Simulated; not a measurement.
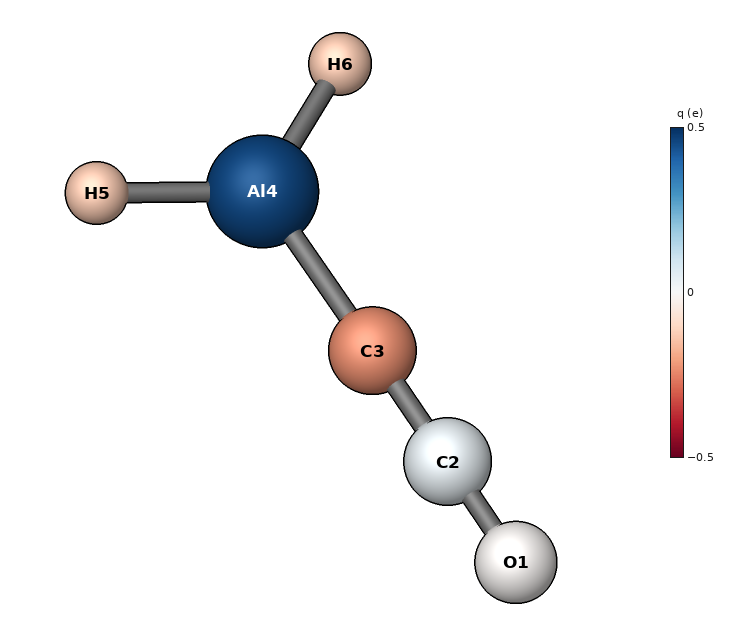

Atoms are coloured by their Mulliken charges. The species is neutral and a spin doublet. Computed geometry: PBE-D4/def2-SVP optimisation. No frequency run is at hand to confirm it as a minimum. Method: UKS PBE-D4/def2-SVP.

List the Mulliken charges.

```json
{"atom": "O1", "value (e)": "−0.01"}
{"atom": "C2", "value (e)": "0.04"}
{"atom": "C3", "value (e)": "−0.23"}
{"atom": "Al4", "value (e)": "0.46"}
{"atom": "H5", "value (e)": "−0.13"}
{"atom": "H6", "value (e)": "−0.13"}
```

Mulliken values depend strongly on the basis set and can even reverse the polarity of a bond.

The run behind this (6 atoms in its input) took 11 s on 2 threads of Arm Neoverse V2. The host was shared, and the program was a development build.
